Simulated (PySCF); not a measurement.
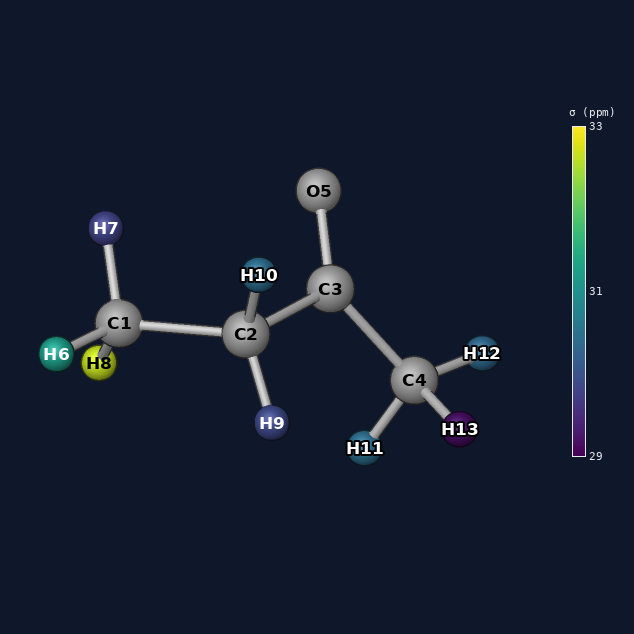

Atoms are coloured by their isotropic NMR shieldings (H only, the others grey). Geometry: a frame of a GFN2-xTB molecular-dynamics simulation, not a minimum. Level of theory: GIAO PBE0/pcSseg-1 NMR shielding, non-relativistic, gas phase (PySCF 2.14.0).

Q: Which H atom is the most shielded (lowest chemical shift)?

A: H8 (32.65 ppm).

Q: Which H atom is the least shielded (highest chemical shift)?

A: H13 (29.16 ppm).

Q: How wide is the range of H shifts?

A: 3.49 ppm.

List the isotropic NMR shieldings of the H atoms.

```
atom  σ (ppm)
  H6    31.23
  H7    29.81
  H8    32.65
  H9    29.88
 H10    30.43
 H11    30.44
 H12    30.34
 H13    29.16
```

Cost: the PBE0/pcSseg-1 NMR shielding run behind this (13 atoms in its input) took 23 s of wall time on one thread (processor not recorded).
